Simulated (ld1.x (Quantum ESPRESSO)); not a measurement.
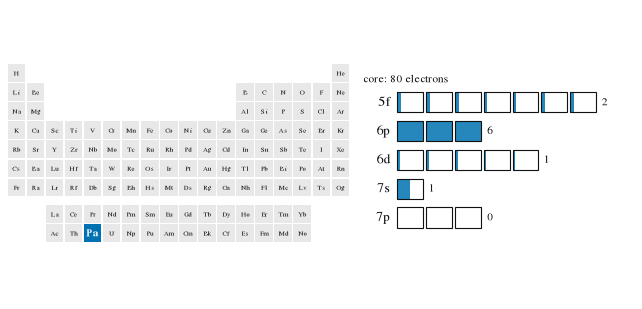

*Left, the place of protactinium in the periodic table; right, the valence shells of the reference configuration: a box for each of the 2l + 1 orbitals, shaded by the share of the shell that is filled, with the electron count at the right.*

## Pseudopotential generation: Pa (part 1 of 2)

System: protactinium (Pa, Z = 91), core [Xe] 4f14 5d10 6s2, reference valence 5f2 6p6 6d1 7s1 7p0 (an ion of charge +1), valence charge 11.
Method: TM potential, PBEsol, fully relativistic, made with ld1.x (Quantum ESPRESSO) 7.5.

## Input file
```
 &input
   title='Pa', zed=91., rel=2, dft='PBESOL', iswitch=3,
   config='[Rn] 5f2 6d1 7s1 7p0', rel_dist='average',
   nld=7, rlderiv=3.80, eminld=-4.0, emaxld=5.0, deld=0.02
 /
 &inputp
   pseudotype=2, tm=.true., lloc=1,
   nlcc=.true., new_core_ps=.true., rcore=1.05,
   file_pseudopw='Pa.UPF', file_wfcaegen='ae.wfc', file_wfcncgen='nc.wfc', file_beta='beta', file_chi='chi'
 /
4
7S  1  0   1.00   0.00  3.50  3.50  0.0
6D  3  2   1.00   0.00  3.05  3.05  0.0
5F  4  3   2.00   0.00  1.80  1.80  0.0
6P  2  1   6.00   0.00  2.44  2.44  0.0
 &test
   configts(1)='5f2 6p6 6d1 7s1 7p0'
 /
```

## Input of the test run
```
 &input
   title='Pa', zed=91., rel=2, dft='PBESOL', iswitch=2,
   config='[Rn] 5f2 6d1 7s1 7p0', rel_dist='average'
 /
 &test
   file_pseudo='Pa.UPF', nconf=8,
   configts(1)='5f2 6p6 6d1 7s1 7p0',
   configts(2)='5f2 6p6 6d1 7s2 7p0',
   configts(3)='5f2 6p6 6d1 7s0 7p0',
   configts(4)='5f2 6p6 6d0 7s0 7p0',
   configts(5)='5f2 6p5 6d1 7s2 7p0',
   configts(6)='5f2 6p6 6d1 7s0 7p2',
   configts(7)='5f2 6p6 6d0 7s2 7p1',
   configts(8)='5f2 6p6 6d0 7s2 7p0'
 /
```

Hardware: 1 CPU thread, shared host.

Launched with:
```bash
ld1.x < Pa.in > Pa.out
```

## The program's output
```
     Program LD1 v.7.5
     --------------------------- All-electron run ----------------------------

     Pa
     dirac relativistic calculation

     atomic number is 91.00
     dft =PBESOL   lsd =0 sic =0 latt =0  beta=0.20 tr2=1.0E-14
     Exchange-correlation= PBESOL
                           (   1   4  10   8   0   0   0)
     mesh =1291 r(mesh) = 100.90107 a.u. xmin = -7.00 dx = 0.01250
     1 Ry =  13.60569312 eV, c = 137.03599908

     n l j   nl                  e(Ry)          e(Ha)          e(eV)
     Spin orbit split results
     1 0 0.5 1S 1( 2.00)     -8287.9661     -4143.9830   -112763.5227
     2 0 0.5 2S 1( 2.00)     -1541.7235      -770.8618    -20976.2171
     2 1 0.5 2P 1( 2.00)     -1485.8573      -742.9287    -20216.1189
     2 1 1.5 2P 1( 4.00)     -1219.3716      -609.6858    -16590.3964
     3 0 0.5 3S 1( 2.00)      -387.9439      -193.9720     -5278.2460
     3 1 0.5 3P 1( 2.00)      -362.6283      -181.3142     -4933.8095
     3 1 1.5 3P 1( 4.00)      -301.4099      -150.7049     -4100.8900
     4 0 0.5 4S 1( 2.00)       -98.3766       -49.1883     -1338.4816
     4 1 0.5 4P 1( 2.00)       -87.0285       -43.5143     -1184.0831
     4 1 1.5 4P 1( 4.00)       -71.1525       -35.5763      -968.0796
     3 2 1.5 3D 1( 4.00)      -261.2729      -130.6365     -3554.7990
     3 2 2.5 3D 1( 6.00)      -248.7843      -124.3922     -3384.8833
     5 0 0.5 5S 1( 2.00)       -21.9885       -10.9942      -299.1683
     5 1 0.5 5P 1( 2.00)       -17.6293        -8.8146      -239.8587
     5 1 1.5 5P 1( 4.00)       -13.9271        -6.9635      -189.4873
     4 2 1.5 4D 1( 4.00)       -53.0630       -26.5315      -721.9593
     4 2 2.5 4D 1( 6.00)       -50.1361       -25.0680      -682.1360
     6 0 0.5 6S 1( 2.00)        -3.7815        -1.8907       -51.4497
     5 2 1.5 5D 1( 4.00)        -7.5673        -3.7837      -102.9588
     5 2 2.5 5D 1( 6.00)        -7.0221        -3.5110       -95.5399
     4 3 2.5 4F 1( 6.00)       -26.3779       -13.1890      -358.8902
     4 3 3.5 4F 1( 8.00)       -25.6234       -12.8117      -348.6245
     6 1 0.5 6P 1( 2.00)        -2.5367        -1.2683       -34.5132
     6 1 1.5 6P 1( 4.00)        -1.9337        -0.9669       -26.3098
     5 3 2.5 5F 1( 0.86)        -0.6307        -0.3153        -8.5810
     5 3 3.5 5F 1( 1.14)        -0.5786        -0.2893        -7.8725
     6 2 1.5 6D 1( 0.40)        -0.6010        -0.3005        -8.1769
     6 2 2.5 6D 1( 0.60)        -0.5603        -0.2801        -7.6230
     7 0 0.5 7S 1( 1.00)        -0.6732        -0.3366        -9.1589
     7 1 0.5 7P 1( 0.00)        -0.4380        -0.2190        -5.9599
     7 1 1.5 7P 1( 0.00)        -0.3705        -0.1852        -5.0405
     Averaged results
     1 0     1S 1( 2.00)     -8287.9661     -4143.9830   -112763.5227
     2 0     2S 1( 2.00)     -1541.7235      -770.8618    -20976.2171
     2 1     2P 1( 6.00)     -1308.2002      -654.1001    -17798.9706
     3 0     3S 1( 2.00)      -387.9439      -193.9720     -5278.2460
     3 1     3P 1( 6.00)      -321.8160      -160.9080     -4378.5298
     4 0     4S 1( 2.00)       -98.3766       -49.1883     -1338.4816
     4 1     4P 1( 6.00)       -76.4445       -38.2223     -1040.0808
     3 2     3D 1(10.00)      -253.7798      -126.8899     -3452.8496
     5 0     5S 1( 2.00)       -21.9885       -10.9942      -299.1683
     5 1     5P 1( 6.00)       -15.1611        -7.5806      -206.2778
     4 2     4D 1(10.00)       -51.3069       -25.6534      -698.0653
     6 0     6S 1( 2.00)        -3.7815        -1.8907       -51.4497
     5 2     5D 1(10.00)        -7.2402        -3.6201       -98.5075
     4 3     4F 1(14.00)       -25.9468       -12.9734      -353.0241
     6 1     6P 1( 6.00)        -2.1347        -1.0674       -29.0443
     5 3     5F 1( 2.00)        -0.6009        -0.3005        -8.1762
     6 2     6D 1( 1.00)        -0.5766        -0.2883        -7.8446
     7 0     7S 1( 1.00)        -0.6732        -0.3366        -9.1589
     7 1     7P 1( 0.00)        -0.3930        -0.1965        -5.3469

     final scf error:  2.6E-15 reached in  29 iterations

     Etot =  -54590.011998 Ry,  -27295.005999 Ha, -742734.950830 eV

     Ekin =   66594.790988 Ry,   33297.395494 Ha,  906068.289777 eV
     Encl = -140628.934188 Ry,  -70314.467094 Ha,-1913354.122770 eV
     Eh   =   20368.447643 Ry,   10184.223821 Ha,  277126.848020 eV
     Exc  =    -924.316442 Ry,    -462.158221 Ha,  -12575.965857 eV

     normalization and overlap integrals

     s(1S/1S) =  1.000000  <r> =   0.0139  <r2> =    0.0003  r(max) =   0.0082
     s(2S/2S) =  1.000000  <r> =   0.0575  <r2> =    0.0040  r(max) =   0.0492
     s(2P/2P) =  1.000000  <r> =   0.0466  <r2> =    0.0028  r(max) =   0.0360
     s(2P/2P) =  1.000000  <r> =   0.0567  <r2> =    0.0039  r(max) =   0.0440
     s(3S/3S) =  1.000000  <r> =   0.1496  <r2> =    0.0258  r(max) =   0.1390
     s(3P/3P) =  1.000000  <r> =   0.1406  <r2> =    0.0232  r(max) =   0.1289
     s(3P/3P) =  1.000000  <r> =   0.1588  <r2> =    0.0293  r(max) =   0.1461
     s(4S/4S) =  1.000000  <r> =   0.3257  <r2> =    0.1199  r(max) =   0.3093
     s(4P/4P) =  1.000000  <r> =   0.3243  <r2> =    0.1198  r(max) =   0.3055
     s(4P/4P) =  1.000000  <r> =   0.3606  <r2> =    0.1478  r(max) =   0.3419
     s(3D/3D) =  1.000000  <r> =   0.1370  <r2> =    0.0220  r(max) =   0.1138
     s(3D/3D) =  1.000000  <r> =   0.1424  <r2> =    0.0237  r(max) =   0.1181
     s(5S/5S) =  1.000000  <r> =   0.6825  <r2> =    0.5209  r(max) =   0.6467
     s(5P/5P) =  1.000000  <r> =   0.7115  <r2> =    0.5686  r(max) =   0.6631
     s(5P/5P) =  1.000000  <r> =   0.7910  <r2> =    0.7024  r(max) =   0.7420
     s(4D/4D) =  1.000000  <r> =   0.3580  <r2> =    0.1477  r(max) =   0.3293
     s(4D/4D) =  1.000000  <r> =   0.3689  <r2> =    0.1567  r(max) =   0.3376
     s(6S/6S) =  1.000000  <r> =   1.5118  <r2> =    2.5528  r(max) =   1.3863
     s(5D/5D) =  1.000000  <r> =   0.8916  <r2> =    0.9034  r(max) =   0.7998
     s(5D/5D) =  1.000000  <r> =   0.9202  <r2> =    0.9623  r(max) =   0.8304
     s(4F/4F) =  1.000000  <r> =   0.3597  <r2> =    0.1519  r(max) =   0.2906
     s(4F/4F) =  1.000000  <r> =   0.3652  <r2> =    0.1564  r(max) =   0.2942
     s(6P/6P) =  1.000000  <r> =   1.6947  <r2> =    3.2277  r(max) =   1.5131
     s(6P/6P) =  1.000000  <r> =   1.9300  <r2> =    4.1912  r(max) =   1.7145
     s(5F/5F) =  1.000000  <r> =   1.5579  <r2> =    3.0514  r(max) =   1.1070
     s(5F/5F) =  1.000000  <r> =   1.6107  <r2> =    3.2826  r(max) =   1.1209
     s(6D/6D) =  1.000000  <r> =   2.9340  <r2> =    9.9844  r(max) =   2.3435
     s(6D/6D) =  1.000000  <r> =   3.0707  <r2> =   10.9370  r(max) =   2.4636
     s(7S/7S) =  1.000000  <r> =   3.8146  <r2> =   16.2651  r(max) =   3.4098
     s(7P/7P) =  1.000000  <r> =   4.6534  <r2> =   24.2896  r(max) =   4.1129
     s(7P/7P) =  1.000000  <r> =   5.2306  <r2> =   30.6418  r(max) =   4.6027

     ------------------------ End of All-electron run ------------------------

     --------------------- Generating NC pseudopotential ---------------------

      Generating local pot.: lloc=1, j= 0.50, matching radius rcloc =   2.4400

      Generating local pot.: lloc=1, j= 1.50, matching radius rcloc =   2.4400

      Computing core charge for nlcc:

       r > 1.05 : true rho core
      Core charge pseudized with two Bessel functions
      Integrated core pseudo-charge :  30.37

     Fully relativistic calculation: |psi|^2

     Wfc 7S LC norm =  0.99995631 SC norm =  0.00004218 missing  0.00000151

     Wfc 6D LC norm =  0.99992899 SC norm =  0.00007097 missing  0.00000004

     Wfc 6D LC norm =  0.99993554 SC norm =  0.00006250 missing  0.00000196

     Wfc 5F LC norm =  0.99973682 SC norm =  0.00026318 missing  0.00000000

     Wfc 5F LC norm =  0.99975041 SC norm =  0.00024931 missing  0.00000028

      Wfc   7S  rcut= 3.540  Using Troullier-Martins method

      Wfc   6D  rcut= 3.047  Using Troullier-Martins method

      Wfc   6D  rcut= 3.047  Using Troullier-Martins method

      Wfc   5F  rcut= 1.802  Using Troullier-Martins method

      Wfc   5F  rcut= 1.802  Using Troullier-Martins method

     ------------------- End of pseudopotential generation -------------------

     --------------------------- All-electron run ----------------------------

     Pa
     dirac relativistic calculation

     atomic number is 91.00
     dft =PBESOL   lsd =0 sic =0 latt =0  beta=0.20 tr2=1.0E-14
     Exchange-correlation= PBESOL
                           (   1   4  10   8   0   0   0)
     mesh =1291 r(mesh) = 100.90107 a.u. xmin = -7.00 dx = 0.01250
     1 Ry =  13.60569312 eV, c = 137.03599908

     n l j   nl                  e(Ry)          e(Ha)          e(eV)
     Spin orbit split results
     1 0 0.5 1S 1( 2.00)     -8287.9661     -4143.9830   -112763.5227
     2 0 0.5 2S 1( 2.00)     -1541.7235      -770.8618    -20976.2171
     2 1 0.5 2P 1( 2.00)     -1485.8573      -742.9287    -20216.1189
     2 1 1.5 2P 1( 4.00)     -1219.3716      -609.6858    -16590.3964
     3 0 0.5 3S 1( 2.00)      -387.9439      -193.9720     -5278.2460
     3 1 0.5 3P 1( 2.00)      -362.6283      -181.3142     -4933.8095
     3 1 1.5 3P 1( 4.00)      -301.4099      -150.7049     -4100.8900
     4 0 0.5 4S 1( 2.00)       -98.3766       -49.1883     -1338.4816
     4 1 0.5 4P 1( 2.00)       -87.0285       -43.5143     -1184.0831
     4 1 1.5 4P 1( 4.00)       -71.1525       -35.5763      -968.0796
     3 2 1.5 3D 1( 4.00)      -261.2729      -130.6365     -3554.7990
     3 2 2.5 3D 1( 6.00)      -248.7843      -124.3922     -3384.8833
     5 0 0.5 5S 1( 2.00)       -21.9885       -10.9942      -299.1683
     5 1 0.5 5P 1( 2.00)       -17.6293        -8.8146      -239.8587
     5 1 1.5 5P 1( 4.00)       -13.9271        -6.9635      -189.4873
     4 2 1.5 4D 1( 4.00)       -53.0630       -26.5315      -721.9593
     4 2 2.5 4D 1( 6.00)       -50.1361       -25.0680      -682.1360
     6 0 0.5 6S 1( 2.00)        -3.7815        -1.8907       -51.4497
     5 2 1.5 5D 1( 4.00)        -7.5673        -3.7837      -102.9588
     5 2 2.5 5D 1( 6.00)        -7.0221        -3.5110       -95.5399
     4 3 2.5 4F 1( 6.00)       -26.3779       -13.1890      -358.8902
     4 3 3.5 4F 1( 8.00)       -25.6234       -12.8117      -348.6245
     6 1 0.5 6P 1( 2.00)        -2.5367        -1.2683       -34.5132
     6 1 1.5 6P 1( 4.00)        -1.9337        -0.9669       -26.3098
     5 3 2.5 5F 1( 0.86)        -0.6307        -0.3153        -8.5810
     5 3 3.5 5F 1( 1.14)        -0.5786        -0.2893        -7.8725
     6 2 1.5 6D 1( 0.40)        -0.6010        -0.3005        -8.1769
     6 2 2.5 6D 1( 0.60)        -0.5603        -0.2801        -7.6230
     7 0 0.5 7S 1( 1.00)        -0.6732        -0.3366        -9.1589
     7 1 0.5 7P 1( 0.00)        -0.4380        -0.2190        -5.9599
     7 1 1.5 7P 1( 0.00)        -0.3705        -0.1852        -5.0405
     Averaged results
     1 0     1S 1( 2.00)     -8287.9661     -4143.9830   -112763.5227
     2 0     2S 1( 2.00)     -1541.7235      -770.8618    -20976.2171
     2 1     2P 1( 6.00)     -1308.2002      -654.1001    -17798.9706
     3 0     3S 1( 2.00)      -387.9439      -193.9720     -5278.2460
     3 1     3P 1( 6.00)      -321.8160      -160.9080     -4378.5298
     4 0     4S 1( 2.00)       -98.3766       -49.1883     -1338.4816
     4 1     4P 1( 6.00)       -76.4445       -38.2223     -1040.0808
     3 2     3D 1(10.00)      -253.7798      -126.8899     -3452.8496
     5 0     5S 1( 2.00)       -21.9885       -10.9942      -299.1683
     5 1     5P 1( 6.00)       -15.1611        -7.5806      -206.2778
     4 2     4D 1(10.00)       -51.3069       -25.6534      -698.0653
     6 0     6S 1( 2.00)        -3.7815        -1.8907       -51.4497
     5 2     5D 1(10.00)        -7.2402        -3.6201       -98.5075
     4 3     4F 1(14.00)       -25.9468       -12.9734      -353.0241
     6 1     6P 1( 6.00)        -2.1347        -1.0674       -29.0443
     5 3     5F 1( 2.00)        -0.6009        -0.3005        -8.1762
     6 2     6D 1( 1.00)        -0.5766        -0.2883        -7.8446
     7 0     7S 1( 1.00)        -0.6732        -0.3366        -9.1589
     7 1     7P 1( 0.00)        -0.3930        -0.1965        -5.3469

     final scf error:  2.6E-15 reached in  29 iterations

     Etot =  -54590.011998 Ry,  -27295.005999 Ha, -742734.950830 eV

     Ekin =   66594.790988 Ry,   33297.395494 Ha,  906068.289777 eV
     Encl = -140628.934188 Ry,  -70314.467094 Ha,-1913354.122770 eV
     Eh   =   20368.447643 Ry,   10184.223821 Ha,  277126.848020 eV
     Exc  =    -924.316442 Ry,    -462.158221 Ha,  -12575.965857 eV

     normalization and overlap integrals

     s(1S/1S) =  1.000000  <r> =   0.0139  <r2> =    0.0003  r(max) =   0.0082
     s(2S/2S) =  1.000000  <r> =   0.0575  <r2> =    0.0040  r(max) =   0.0492
     s(2P/2P) =  1.000000  <r> =   0.0466  <r2> =    0.0028  r(max) =   0.0360
     s(2P/2P) =  1.000000  <r> =   0.0567  <r2> =    0.0039  r(max) =   0.0440
     s(3S/3S) =  1.000000  <r> =   0.1496  <r2> =    0.0258  r(max) =   0.1390
     s(3P/3P) =  1.000000  <r> =   0.1406  <r2> =    0.0232  r(max) =   0.1289
     s(3P/3P) =  1.000000  <r> =   0.1588  <r2> =    0.0293  r(max) =   0.1461
     s(4S/4S) =  1.000000  <r> =   0.3257  <r2> =    0.1199  r(max) =   0.3093
     s(4P/4P) =  1.000000  <r> =   0.3243  <r2> =    0.1198  r(max) =   0.3055
     s(4P/4P) =  1.000000  <r> =   0.3606  <r2> =    0.1478  r(max) =   0.3419
     s(3D/3D) =  1.000000  <r> =   0.1370  <r2> =    0.0220  r(max) =   0.1138
     s(3D/3D) =  1.000000  <r> =   0.1424  <r2> =    0.0237  r(max) =   0.1181
     s(5S/5S) =  1.000000  <r> =   0.6825  <r2> =    0.5209  r(max) =   0.6467
     s(5P/5P) =  1.000000  <r> =   0.7115  <r2> =    0.5686  r(max) =   0.6631
     s(5P/5P) =  1.000000  <r> =   0.7910  <r2> =    0.7024  r(max) =   0.7420
     s(4D/4D) =  1.000000  <r> =   0.3580  <r2> =    0.1477  r(max) =   0.3293
     s(4D/4D) =  1.000000  <r> =   0.3689  <r2> =    0.1567  r(max) =   0.3376
     s(6S/6S) =  1.000000  <r> =   1.5118  <r2> =    2.5528  r(max) =   1.3863
     s(5D/5D) =  1.000000  <r> =   0.8916  <r2> =    0.9034  r(max) =   0.7998
     s(5D/5D) =  1.000000  <r> =   0.9202  <r2> =    0.9623  r(max) =   0.8304
     s(4F/4F) =  1.000000  <r> =   0.3597  <r2> =    0.1519  r(max) =   0.2906
     s(4F/4F) =  1.000000  <r> =   0.3652  <r2> =    0.1564  r(max) =   0.2942
     s(6P/6P) =  1.000000  <r> =   1.6947  <r2> =    3.2277  r(max) =   1.5131
     s(6P/6P) =  1.000000  <r> =   1.9300  <r2> =    4.1912  r(max) =   1.7145
     s(5F/5F) =  1.000000  <r> =   1.5579  <r2> =    3.0514  r(max) =   1.1070
     s(5F/5F) =  1.000000  <r> =   1.6107  <r2> =    3.2826  r(max) =   1.1209
     s(6D/6D) =  1.000000  <r> =   2.9340  <r2> =    9.9844  r(max) =   2.3435
     s(6D/6D) =  1.000000  <r> =   3.0707  <r2> =   10.9370  r(max) =   2.4636
     s(7S/7S) =  1.000000  <r> =   3.8146  <r2> =   16.2651  r(max) =   3.4098
     s(7P/7P) =  1.000000  <r> =   4.6534  <r2> =   24.2896  r(max) =   4.1129
     s(7P/7P) =  1.000000  <r> =   5.2306  <r2> =   30.6418  r(max) =   4.6027

     ------------------------ End of All-electron run ------------------------

     Computing logarithmic derivative in   3.79206

       Warning: n=3, l=1 expected 1 nodes, found 0
       Setting wfc to zero for this iteration
       (This warning will only be printed once per wavefunction)

     Computing logarithmic derivative in   3.79206
     Computing the partial wave expansion
     R is outside the sphere for l=    0 j= 0.50
       no projector for channel:   1
       no projector for channel:   1
     R is outside the sphere for l=    2 j= 1.50
     R is outside the sphere for l=    2 j= 2.50
     R is outside the sphere for l=    3 j= 2.50
     R is outside the sphere for l=    3 j= 3.50

     ---------------------- Testing the pseudopotential ----------------------

     Pa
     dirac relativistic calculation

     atomic number is 91.00   valence charge is 11.00
     dft =PBESOL   lsd =0 sic =0 latt =0  beta=0.20 tr2=1.0E-14
     mesh =1291 r(mesh) = 100.90107 xmin = -7.00 dx = 0.01250

     n l  j  nl             e AE (Ry)       e PS (Ry)    De AE-PS (Ry)
     4 3 2.5 5F   1( 0.86)       -0.63069       -0.63067       -0.00002
     4 3 3.5 5F   1( 1.14)       -0.57862       -0.57863        0.00001
     2 1 0.5 6P   1( 2.00)       -2.53667       -2.10687       -0.42980  !
     2 1 1.5 6P   1( 4.00)       -1.93374       -2.10687        0.17313  !
     3 2 1.5 6D   1( 0.40)       -0.60099       -0.60099       -0.00000
     3 2 2.5 6D   1( 0.60)       -0.56028       -0.56028        0.00000
     1 0 0.5 7S   1( 1.00)       -0.67316       -0.67316        0.00000
     3 1 0.5 7P   1( 0.00)       -0.43805       -0.43805        0.00000
     3 1 1.5 7P   1( 0.00)       -0.37047       -0.37047        0.00000

     eps = 6.7E-15  iter = 14

     Etot =  -54590.011998 Ry,  -27295.005999 Ha, -742734.950830 eV
     Etotps =  -140.328882 Ry,     -70.164441 Ha,   -1909.271710 eV

     Ekin =      30.392338 Ry,      15.196169 Ha,     413.508818 eV
     Encl =    -108.016232 Ry,     -54.008116 Ha,   -1469.635709 eV
     Ehrt =      43.489963 Ry,      21.744981 Ha,     591.711086 eV
     Ecxc =     -94.551221 Ry,     -47.275611 Ha,   -1286.434899 eV
     (Ecc =     -83.136195 Ry,     -41.568097 Ha,   -1131.125556 eV)
     Epseu=     -11.643729 Ry,      -5.821865 Ha,    -158.421005 eV

     ---------------------- End of pseudopotential test ----------------------
```

## Output of the test run (extracts)
```
     ---------------------- Testing the pseudopotential ----------------------

     Pa
     dirac relativistic calculation

     atomic number is 91.00   valence charge is 11.00
     dft =PBESOL   lsd =0 sic =0 latt =0  beta=0.20 tr2=1.0E-14
     mesh =1291 r(mesh) = 100.90107 xmin = -7.00 dx = 0.01250

     n l  j  nl             e AE (Ry)       e PS (Ry)    De AE-PS (Ry)
     4 3 2.5 5F   1( 0.86)       -0.63069       -0.63067       -0.00002
     4 3 3.5 5F   1( 1.14)       -0.57862       -0.57863        0.00001
     2 1 0.5 6P   1( 2.00)       -2.53667       -2.10687       -0.42980  !
     2 1 1.5 6P   1( 4.00)       -1.93374       -2.10687        0.17313  !
     3 2 1.5 6D   1( 0.40)       -0.60099       -0.60099       -0.00000
     3 2 2.5 6D   1( 0.60)       -0.56028       -0.56028        0.00000
     1 0 0.5 7S   1( 1.00)       -0.67316       -0.67316        0.00000
     3 1 0.5 7P   1( 0.00)       -0.43805       -0.43805        0.00000
     3 1 1.5 7P   1( 0.00)       -0.37047       -0.37047        0.00000

     eps = 9.7E-15  iter = 13

     Etot =  -54590.011998 Ry,  -27295.005999 Ha, -742734.950830 eV
     Etotps =  -140.328882 Ry,     -70.164441 Ha,   -1909.271707 eV

     Ekin =      30.392338 Ry,      15.196169 Ha,     413.508824 eV
     Encl =    -108.016233 Ry,     -54.008116 Ha,   -1469.635714 eV
     Ehrt =      43.489963 Ry,      21.744981 Ha,     591.711090 eV
     Ecxc =     -94.551221 Ry,     -47.275611 Ha,   -1286.434900 eV
     (Ecc =     -83.136195 Ry,     -41.568097 Ha,   -1131.125556 eV)
     Epseu=     -11.643729 Ry,      -5.821865 Ha,    -158.421007 eV

     ---------------------- End of pseudopotential test ----------------------
```

(Continued in part 2.) Outcome of the run: generated; the Bessel test doesn't meet the 5f5/2 level; no spin-orbit splitting in 6p; the pseudo-atom misses its reference levels by up to 5.85 eV (6p); ld1.x warns of wrong node counts.

Time and hardware: the calculation behind this took 4.7 s (wall time) on one thread (processor not recorded).
